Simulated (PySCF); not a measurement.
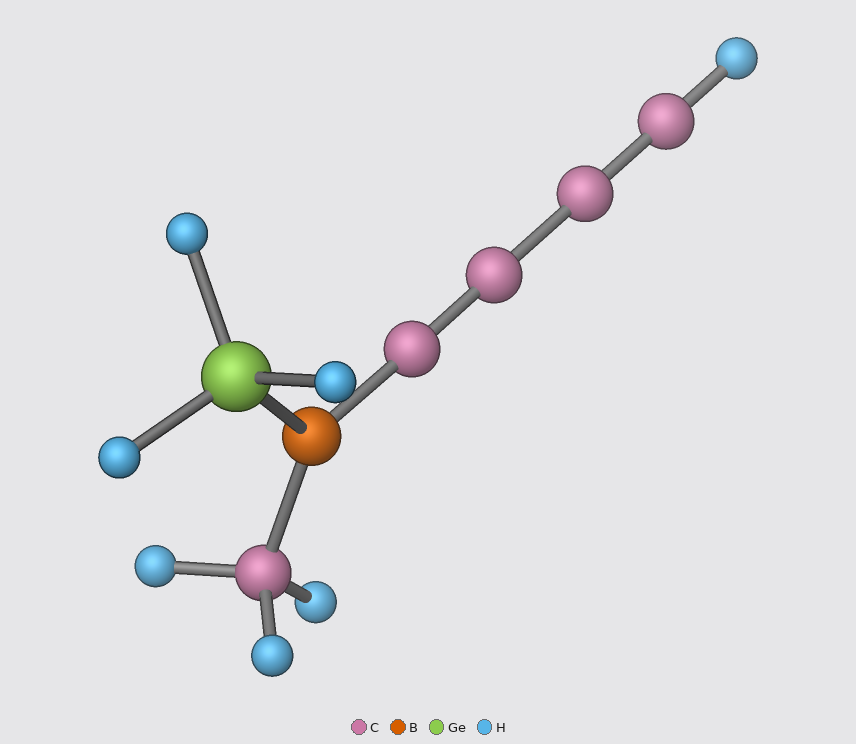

The computed structure is the end point of a GFN2-xTB optimisation. No frequency run is at hand to confirm it as a minimum. Properties computed with ωB97X-D/def2-SVPD, gas phase (PySCF 2.14.0). Excitations: vertical, linear response.

Predict the main results.

The species is C₅H₇BGe (`C#CC#C[B](C)[GeH3]`).
- dipole moment: 1.72 D
- HOMO energy (Kohn–Sham orbital): −9.02 eV
- LUMO energy (Kohn–Sham orbital): −1.08 eV
- HOMO–LUMO gap: 7.94 eV
- mean static polarisability: 118.1 bohr³
- lowest vertical singlet excitation: 3.09 eV
- its oscillator strength: 0.001
- brightest of the 8 lowest singlets: 6.51 eV
- its oscillator strength: 0.84

The geometry is semi-empirical. Around B, Ge such bond lengths and angles can be off by a tenth of an ångström or more and by several degrees, and values that hang on the shape move with them.

The TDDFT wB97X-D/def2-SVPD run behind this (14 atoms in its input) needed 46 s of wall time on one thread of Intel Xeon Platinum 8488C, with a peak memory of 0.88 GiB. The host was shared, so the time is rough.
